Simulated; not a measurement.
## Single-point calculation, with input and output: SbClF

SbClF, multiplicity 2, computed with B2PLYP/STO-3G, UKS.

A bond length was changed on purpose from its optimised value.

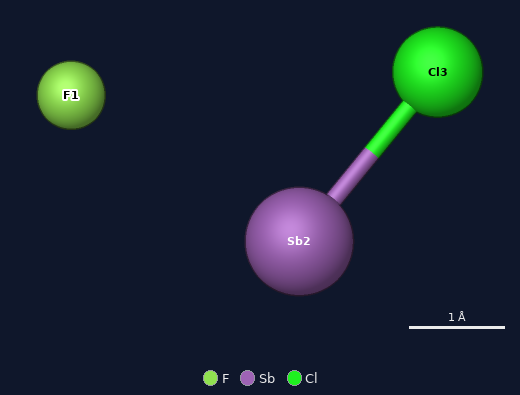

The structure as given in the input (ball-and-stick view, seen on its broad side; atoms are numbered from 1 in the order of the input). Sticks mark near contacts.

### The input
```yaml
crystal:
  periodic: [false, false, false]
  atoms:
    - {symbol: F, position_ang: [-1.017606, 2.176890, -0.337800]}
    - {symbol: Sb, position_ang: [-0.600900, -0.658300, -0.367200]}
    - {symbol: Cl, position_ang: [1.468700, -0.638200, 0.701500]}
basis:
  gaussian:
    orbitals: STO-3G
magnetization:
  spin_polarized: true
  initial_magnetization: 1
hamiltonian:
  xc: {name: B2PLYP}
correlation:
  frozen_orbitals: {Cl: 5, F: 1, Sb: 18}
accuracy: high
```

Run as:
```bash
dft run in.yaml --threads 1 --pin off --max-ram 2610MiB --events-out events.jsonl --progress --plain --runs-dir runs
```

### Log
```
Functional definition: B2PLYP
  name "B2PLYP"
  parameter a = 0.53
  parameter c = 0.27
  exchange = (1 - a)*b88_x + a*exact_x
  correlation = (1 - c)*lyp_c + c*(mp2_os + mp2_ss)
538 factors; integrals over basis functions are off by at most 2.7e-8 eV
mean field evaluation 1: about -185196.3175 eV, gradient 1.4e1 eV
mean field evaluation 2: about -185196.3461 eV, gradient 1.4e1 eV
mean field evaluation 4: about -185196.7128 eV, gradient 1.3e1 eV
mean field evaluation 8: about -185197.8283 eV, gradient 1.3e1 eV
mean field evaluation 16: about -185205.6440 eV, gradient 1.5e-4 eV
mean field evaluation 32: about -185205.6438 eV, gradient 1.8e-2 eV
mean field evaluation 64: about -185204.8814 eV, gradient 6.3e-4 eV
mean field evaluation 96: about -185205.2235 eV, gradient 6.9e-1 eV
mean field evaluation 128: about -185183.6001 eV, gradient 2.5e1 eV
mean field -185205.64399282 eV, -6806.1818798416 hartree, gradient 2.4e-8 eV, S^2 1.636198; 11 other end points of the search recorded, 0 dependent functions left out
24 core orbitals not correlated: weight in the atoms' cores, before any rotation towards them, 1.000 or more for the frozen orbitals, at most 0.000 for the correlated occupied ones
reference -185205.64400933 eV, -6806.1818804486 hartree; 15, 14 occupied and 2, 3 virtual orbitals, 538 factors
second order -0.60080062 eV of doubles, -0.00000000 eV of singles
Total energy: -185205.80622550 eV, -6806.1878417829 hartree
```

### Key numbers

- outcome: converged
- total energy: −6806.187842 hartree
- SCF energy: −6806.181880 hartree
- basis functions: 41
- ⟨S²⟩: 1.636
- SCF solution under orbital rotations: stable
- hardware: 1 thread of Arm Neoverse V1, 24 GiB of memory available, shared host
- wall time: 26 s
- peak memory: 0.23 GiB

### Remarks

⟨S²⟩ is 1.64 against 0.75 for a pure state: the solution is spin-contaminated.
